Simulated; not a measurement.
**AcS$_{2}$: geometry relaxation**

- system: AcS$_{2}$ (P-3m1, 3 atoms in the cell)
- method: DFT PBE+D3(BJ), scalar-relativistic, plane waves, PAW, no spin polarisation

The structure was built on a prototype by a generator; it need not be a known phase. Figures and captions count atoms from 1; the log counts them from 0 in places.

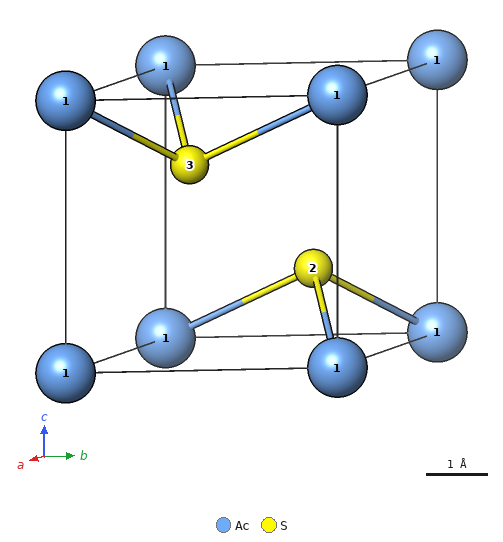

**Figure 1.** The starting structure (ball-and-stick view of the cell of the calculation, seen slightly off an axis; atoms are numbered from 1 in the order of the input). Near neighbours in the crystal (not all of them lie inside the picture): Ac has 6 S at 2.94 Å; S has 3 Ac at 2.94 Å.

**The input**
```yaml
crystal:
  lattice:
    - [4.5629275357, 0.0, 0.0]
    - [-2.2814637678, 3.9516111615, 0.0]
    - [0.0, 0.0, 4.5634249492]
  atoms:
    - { symbol: Ac, position: [0.0, 0.0, 0.0] }
    - { symbol: S, position: [0.3333333333, 0.6666666667, 0.2847004027] }
    - { symbol: S, position: [0.6666666667, 0.3333333333, 0.7152995973] }
basis:
  ecutwfc: 600
  ecutrho_ratio: 5
kpoints:
  mp_grid: { grid: [12, 12, 10] }
hamiltonian:
  xc: pbe
  dispersion: d3bj
scf:
  occupations: { method: gaussian, width: 0.1 }
output:
  forces: true
  stress: true
  eigenvalues: true
relax:
  adjacent_minimum: "off"
  f_tol: 0.005
  max_steps: 40
  cell: { stress_tol: 0.05, fix: [volume] }
checkpoint:
  read: start.run
  write: ck
  compress: false
  write_wavefunctions: false
  write_every: 100000
```

Run on 2 threads of Arm Neoverse V1, 24 GiB of memory available, shared host.

Command:
```bash
dft run input.yaml --threads 2 --pin off --max-ram 5632MiB --backend cpu --events-out ev --progress --plain --runs-dir out
```

**Log**
```
Engine: dft, aarch64-unknown-linux-gnu
Pseudopotentials: kind: paw
Pseudopotential: Ac, paw, valence charge 21, recommended cutoff 590 eV (normal), Ac.paw
Pseudopotential: S, paw, valence charge 6, recommended cutoff 420 eV (normal), S.paw
Functional definition: PBE
  parameter kappa = 0.804
  parameter beta = 0.06672455060314922
  exchange = pbe_x(kappa = kappa, mu = beta*pi^2/3)
  correlation = pbe_c(beta = beta)
Crystal: 3 atoms, lattice volume = 82.283 Å³
Basis set: ecut = 600 eV, 2737 PW (Γ), exchange–correlation on 90×90×90 points (8 copies of the dense FFT grid, shifted against one another)
Bands: 21, of which v1, the nominal top of the filled ones, is band 17 counted from 1 (16 counted from 0)
Symmetry: 12 space group operations
Space group: P-3m1 (ITA 164), of the structure as read, at distance tolerance 4.3e-5 Å
k-points: 162 of 1440
Non-local potential: Ac, projectors of the file, l = 0: 3, l = 1: 3, l = 2: 3, l = 3: 3
Non-local potential: S, projectors of the file, l = 0: 2, l = 1: 2, l = 2: 2
PAW form: soft (Blöchl's): semilocal exchange-correlation on the pseudo side does not see the compensation charge
PAW one-centre angular grid: Ac, 590 points (default); XC on 64 Gauss nodes
PAW one-centre angular grid: S, 110 points (default); XC on 64 Gauss nodes
Initial density: read from a saved state, or passed on in memory by an earlier SCF of this step, an earlier step, the calling program or the single point that the run made first
Initial wavefunctions: pseudopotential atomic-orbital guess
Functional: x = pbe(κ = 0.804, μ = 0.2195149727645171), c = pbe(β = 0.06672455060314922)
iter 1 solved again at ethr=4.92e-7 eV; its pass at ethr=3.10e-3 eV (dr2=1.62e-4 eV) is discarded
SCF iter   1: F=—  HF=-17844.494283 eV  |F-HF|=—  |Δ(HF+E_count)|=         —  Δρ=2.08e-4  dr2=3.52e-5  ethr=4.92e-7  ⟨swp⟩=4.1  Hψ=32568  notcnv=0
preconditioner: auto → Kerker (q_TF=auto, 2.343 Å⁻¹)  [metal: Δε(μ)=0.004 eV  Ē_g=10.911 eV  σ=0.100 eV  W_gap=0.03  n_scr=20 (ndim 8)  ℏωp=18.8 eV  f_vac=0.003  D(μ)=4.92/eV (n_scr^D=58)]
SCF iter   2: F=—  HF=-17844.494269 eV  |F-HF|=—  |Δ(HF+E_count)|=   1.35e-5  Δρ=1.02e-4  dr2=9.11e-6  ethr=1.07e-7  ⟨swp⟩=1.1  Hψ=3611  notcnv=0
SCF iter   3: F=—  HF=-17844.494267 eV  |F-HF|=—  |Δ(HF+E_count)|=   2.44e-6  Δρ=1.73e-5  dr2=4.17e-7  ethr=2.76e-8  ⟨swp⟩=2.4  Hψ=4397  notcnv=0
SCF iter   4: F=-17844.494267 eV  HF=-17844.494267 eV  |F-HF|=1.93e-8  |Δ(HF+E_count)|=   8.52e-8  Δρ=6.11e-6  dr2=3.66e-8  ethr=3.03e-10  ⟨swp⟩=9.3  Hψ=19510  notcnv=0
SCF 1 converged in 4 iterations: F = -17844.494267 eV  dr2 = 3.66e-8
  greatest PAW one-centre occupation: 0.994 electrons in one spin orbital (limit 2), on the Ac atom at site 0 (counted from 0), in its partial waves of l = 2
relax step   1: F+E_penalty+E_count = -17844.49426682 eV  Δ(F+E_penalty+E_count) = +0.000e0 eV  max|allowed force component| = 4.940e-3 eV/Å  Δτ_max = 0.0000 Å  P = +0.070 GPa  Ω = 82.283 Å³  fix = [volume]  reactions: volume +0.070 GPa  (4 SCF iters, dr2 threshold 1.00e-7 eV, accepted)
Initial density: handed on by an earlier stage of this run
Initial wavefunctions: those handed on with the density
iter 1 solved again at ethr=5.00e-8 eV; its pass at ethr=3.10e-3 eV (dr2=1.65e-5 eV) is discarded
SCF iter   1: F=—  HF=-17844.494354 eV  |F-HF|=—  |Δ(HF+E_count)|=         —  Δρ=1.31e-4  dr2=1.26e-5  ethr=5.00e-8  ⟨swp⟩=3.1  Hψ=27952  notcnv=0
preconditioner: auto → Kerker (q_TF=auto, 2.343 Å⁻¹)  [metal: Δε(μ)=0.002 eV  Ē_g=10.908 eV  σ=0.100 eV  W_gap=0.01  n_scr=20 (ndim 8)  ℏωp=18.8 eV  f_vac=0.002  D(μ)=4.91/eV (n_scr^D=58)]
SCF iter   2: F=—  HF=-17844.494349 eV  |F-HF|=—  |Δ(HF+E_count)|=   5.03e-6  Δρ=7.40e-5  dr2=3.91e-6  ethr=3.81e-8  ⟨swp⟩=1.0  Hψ=3402  notcnv=0
SCF iter   3: F=—  HF=-17844.494350 eV  |F-HF|=—  |Δ(HF+E_count)|=   8.98e-7  Δρ=1.04e-5  dr2=9.21e-8  ethr=1.19e-8  ⟨swp⟩=2.0  Hψ=4944  notcnv=0
SCF iter   4: F=-17844.494350 eV  HF=-17844.494350 eV  |F-HF|=3.10e-9  |Δ(HF+E_count)|=   1.43e-7  Δρ=2.61e-6  dr2=1.48e-8  ethr=5.01e-11  ⟨swp⟩=8.6  Hψ=20050  notcnv=0
SCF 2 converged in 4 iterations: F = -17844.494350 eV  dr2 = 1.48e-8
relax step   2: F+E_penalty+E_count = -17844.49434978 eV  Δ(F+E_penalty+E_count) = -8.296e-5 eV  max|allowed force component| = 3.536e-4 eV/Å  Δτ_max = 0.0017 Å  P = +0.039 GPa  Ω = 82.283 Å³  energy of the carried Pulay correction = -8.346e-8 eV  fix = [volume]  reactions: volume +0.039 GPa  (4 SCF iters, dr2 threshold 1.65e-8 eV, accepted)
Initial wavefunctions: pseudopotential atomic-orbital guess (no wavefunctions were taken with the density)
iter 1 solved again at ethr=1.95e-7 eV; its pass at ethr=3.10e-3 eV (dr2=6.43e-5 eV) is discarded
SCF iter   1: F=—  HF=-17844.494357 eV  |F-HF|=—  |Δ(HF+E_count)|=         —  Δρ=2.61e-6  dr2=1.46e-8  ethr=1.95e-7  ⟨swp⟩=4.5  Hψ=34252  notcnv=0
eigensolver tolerance schedule: the retry pair's looser diagonalisation over-reported the residual by 4417.27 of it (diagonalisation noise at 0.38 of the residual, at the tolerance the schedule requests for it); recorded, not acted on — ethr = c·dr2/N_el stays at c = 1.0e-1
preconditioner: auto → Kerker (q_TF=auto, 2.343 Å⁻¹)  [metal: Δε(μ)=0.002 eV  Ē_g=10.909 eV  σ=0.100 eV  W_gap=0.01  n_scr=20 (ndim 8)  ℏωp=18.8 eV  f_vac=0.002  D(μ)=4.91/eV (n_scr^D=58)]
SCF iter   2: F=—  HF=-17844.494350 eV  |F-HF|=—  |Δ(HF+E_count)|=   7.31e-6  Δρ=2.01e-6  dr2=9.25e-9  ethr=4.41e-11  ⟨swp⟩=3.0  Hψ=7730  notcnv=0
SCF iter   3: F=—  HF=-17844.494350 eV  |F-HF|=—  |Δ(HF+E_count)|=   4.34e-9  Δρ=8.81e-7  dr2=5.43e-10  ethr=2.80e-11  ⟨swp⟩=2.0  Hψ=5115  notcnv=0
SCF iter   4: F=—  HF=-17844.494350 eV  |F-HF|=—  |Δ(HF+E_count)|=  4.00e-11  Δρ=2.71e-7  dr2=6.24e-11  ethr=1.64e-12  ⟨swp⟩=2.9  Hψ=6394  notcnv=0
SCF iter   5: F=-17844.494350 eV  HF=-17844.494350 eV  |F-HF|=7.28e-12  |Δ(HF+E_count)|=  3.27e-11  Δρ=6.21e-8  dr2=3.72e-12  ethr=1.00e-12  ⟨swp⟩=10.3  Hψ=22167  notcnv=0
SCF 3 converged in 5 iterations: F = -17844.494350 eV  dr2 = 3.72e-12
relax step   3: F+E_penalty+E_count = -17844.49434979 eV  Δ(F+E_penalty+E_count) = -8.495e-9 eV  max|allowed force component| = 3.516e-4 eV/Å  Δτ_max = 0.0000 Å  P = +0.039 GPa  Ω = 82.283 Å³  fix = [volume]  reactions: volume +0.039 GPa  stress off target by 2.88e-2 GPa on what of the cell is left free  SCF on the basis re-selected at this cell (its energy is not comparable with the rows above)  (5 SCF iters)
```

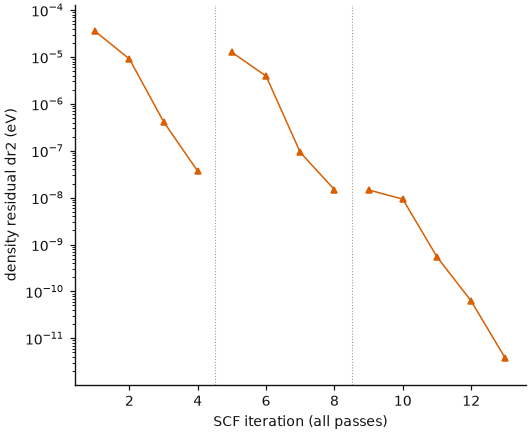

**Figure 2.** Convergence of the self-consistent field: density residual dr2 against the SCF iteration. The dotted lines part the SCF passes of the relaxation: geometry steps, rejected trials and re-solves on a re-selected basis. The passes take 4, 4 and 5 iterations.

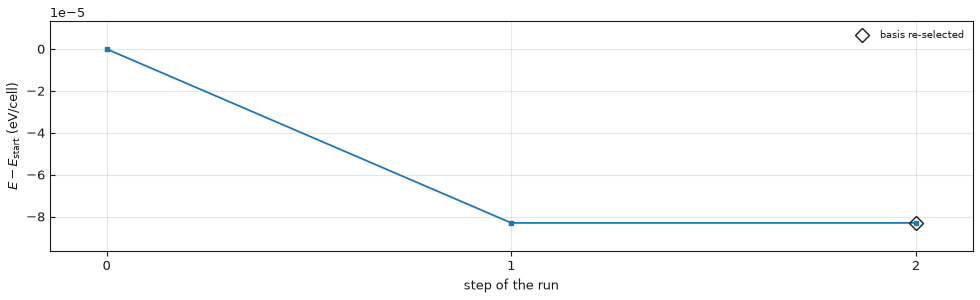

**Figure 3.** Progress of the relaxation, step by step (the first geometry is step 0 here and step 1 in the log). The atoms keep their places relative to the cell (all moves are under 0.005 Å). The space group stays P-3m1 (No. 164). Over 1 geometry step the energy falls by 0.1 meV per cell of the calculation. The largest force component goes from 0.0049 to 0.00035 eV/Å. Pressure: 0.07 GPa at the start and 0.04 GPa at the end. A last SCF at the same geometry on a re-selected plane-wave basis shifts the energy by next to nothing (0.0 meV per cell of the calculation).

```
basis re-selected at this cell: Δ(F+E_penalty+E_count) = -8.495e-9 eV, ΔP = -0.000 GPa vs the last step (what re-selecting the basis moved, of the pressure what is left beyond the Pulay correction that the steps carried, after the strain that the cell walked since its last selection, with what the two solves' SCF thresholds leave and, on support functions, any second-order correction that the steps lacked; it is no measure of the basis error at this ecutwfc). This SCF's stress stands 2.88e-2 GPa from its target on what of the cell is left free (relax.cell.stress_tol is 5.00e-2 GPa) and its largest allowed force component is 3.52e-4 eV/Å (relax.f_tol is 5.00e-3 eV/Å): within both
SCF converged after 5 iterations
Free energy (F): -17844.494350 eV
Harris-Foulkes:  -17844.494350 eV  (|F-HF|=7.28e-12)
Internal energy: -17844.469820 eV  (E = F + TS)
E sigma→0 (E₀):  -17844.482085 eV
Entropy (-TS):   -0.024530 eV (-8.177 meV/atom)
Fermi energy:    8.505292 eV
--- Per-component energies (eV) ---
  E_band       = -658.625879
  E_kinetic    = 612.435167
  E_local      = -3875.396046  (includes V_loc(G=0)·N_el)
  E_nonlocal   = 688.657117
  E_hartree    = 1380.593250
  E_xc         = -813.173801
  E_vxc        = -398.589414  (∫ρ·V_xc dr)
  E_paw        = -12851.605765  (= ΣΔE_a)
  E_vpaw       = -446.919795  (= ΣTr[D̂ρ^β])
  E_aug_tail   = 0.000644  (compensation charges beyond the density's cutoff)
  E_ewald      = -2984.019359
  E_disp       = -1.961027  (pairwise vdW)
  E_smearing   = -0.024530  (= −TS)
  E_closure    = 0.000000  (closes the sum)
  Σ components = -17844.494350   (vs F -17844.494350, Δ=0.00e0)
--- Forces (eV/Å), atoms counted from 1 ---
  atom   1  Ac     0.00000000    -0.00000000     0.00000000
  atom   2  S     -0.00000000     0.00000000     0.00035157
  atom   3  S      0.00000000     0.00000000    -0.00035157
  max |Σ_I F_I| component: 4.63e-18 eV/Å
--- Stress (GPa, compression-positive) ---
        0.053799      -0.000000      -0.000000
       -0.000000       0.053799      -0.000000
       -0.000000      -0.000000       0.010539
  P = ⅓ Tr σ = 0.0394 GPa (0.394 kbar)
--- Band table (eV; the first three rows and the last of 162) ---
  k-point 0: bands = ["-64.3967", "-64.3750", "-64.3750", "-64.3309", "-64.3309", "-25.2272", "-5.3833", "-4.9578", "-4.9578", "-3.4362", "-1.3928", "5.7365", "5.7365", "5.7371", "8.3220", "8.3220", "8.8273", "11.7724", "12.9289", "12.9289", "13.1250"]
  k-point 1: bands = ["-64.3967", "-64.3750", "-64.3750", "-64.3309", "-64.3309", "-25.2267", "-5.4299", "-4.9554", "-4.9554", "-3.3643", "-1.4314", "5.7723", "5.7723", "5.7780", "8.2289", "8.2289", "8.6457", "11.8766", "12.7264", "12.7264", "13.3213"]
  k-point 2: bands = ["-64.3967", "-64.3750", "-64.3750", "-64.3309", "-64.3309", "-25.2253", "-5.5420", "-4.9492", "-4.9492", "-3.1745", "-1.5446", "5.8759", "5.8759", "5.8981", "7.9864", "7.9864", "8.2112", "12.1678", "12.3180", "12.3180", "13.8793"]
  k-point 161: bands = ["-64.3967", "-64.3750", "-64.3750", "-64.3309", "-64.3309", "-25.2052", "-5.5871", "-5.5871", "-5.2965", "-2.0483", "-2.0483", "5.9743", "5.9743", "6.9379", "6.9779", "8.1977", "8.1977", "13.8442", "13.9130", "13.9130", "14.1750"]
--- Relaxed structure (2 steps of the walk, 2 accepted, 1 SCFs on fresh bases) ---
  F+E_penalty+E_count = -17844.49434979 eV   max|allowed force component| = 3.516e-4 eV/Å   (the final SCF, on the basis selected at the relaxed cell)
  cell:  # Å, volume = 82.2827 Å³
    - [4.566976473636486, -2.8893131300188065e-11, -2.5930186250402e-19]
    - [-2.2834882367932208, 3.9551176446695164, 1.0279651078166871e-32]
    - [-2.593301295007769e-19, -1.4972432007405463e-19, 4.555336957486439]
  atoms:
    - { symbol: Ac, position: [1.9667288583474598e-35, 1.5230575152131086e-36, 0.0] }
    - { symbol: S, position: [0.3333333333333333, 0.6666666666666666, 0.2843268073032079] }
    - { symbol: S, position: [0.6666666666666665, 0.3333333333333333, 0.715673192696792] }
```

**Trajectory as extended XYZ (Å, eV, eV/Å), 3 frames, from step=1 to step=3**
```
3
Lattice="4.5629 0.0000 0.0000 -2.2815 3.9516 0.0000 0.0000 0.0000 4.5634" Properties=species:S:1:pos:R:3:forces:R:3 step=1 energy=-17844.49427 pressure_GPa=0.07
Ac    0.0000    0.0000    0.0000    0.0000   0.0000   0.0000
S     0.0000    2.6344    1.2992    0.0000   0.0000  -0.0049
S     2.2815    1.3172    3.2642    0.0000   0.0000   0.0049
3
Lattice="4.5670 0.0000 0.0000 -2.2835 3.9551 0.0000 0.0000 0.0000 4.5553" Properties=species:S:1:pos:R:3:forces:R:3 step=2 energy=-17844.49435 pressure_GPa=0.04
Ac    0.0000    0.0000    0.0000    0.0000   0.0000   0.0000
S     0.0000    2.6367    1.2952    0.0000   0.0000   0.0004
S     2.2835    1.3184    3.2601    0.0000   0.0000  -0.0004
3
Lattice="4.5670 0.0000 0.0000 -2.2835 3.9551 0.0000 0.0000 0.0000 4.5553" Properties=species:S:1:pos:R:3:forces:R:3 step=3 energy=-17844.49435 pressure_GPa=0.04
Ac    0.0000    0.0000    0.0000    0.0000   0.0000   0.0000
S     0.0000    2.6367    1.2952    0.0000   0.0000   0.0004
S     2.2835    1.3184    3.2601    0.0000   0.0000  -0.0004
```

**Results in brief**

```csv
quantity,value
outcome,converged
space group (tolerance 0.01 Å),P-3m1 (164)
electrons treated,33
free energy,−17844.4943 eV
Fermi energy,8.505 eV
gap on the k-point mesh,none (metallic)
pressure,0.04 GPa
final volume,82.28 Å³
largest force (length of the vector) at the end,under 0.001 eV/Å
final cell,"a = 4.567 Å, b = 4.567 Å, c = 4.555 Å, α = 90.00°, β = 90.00°, γ = 120.00°"
wall time,45 s (CPU time 89 s)
peak memory,0.8 GiB
```

**Notes**

Spin–orbit coupling is left out, which matters for Ac. The cell holds an odd number of electrons but the run has no spin polarisation, so it comes out as a metal.
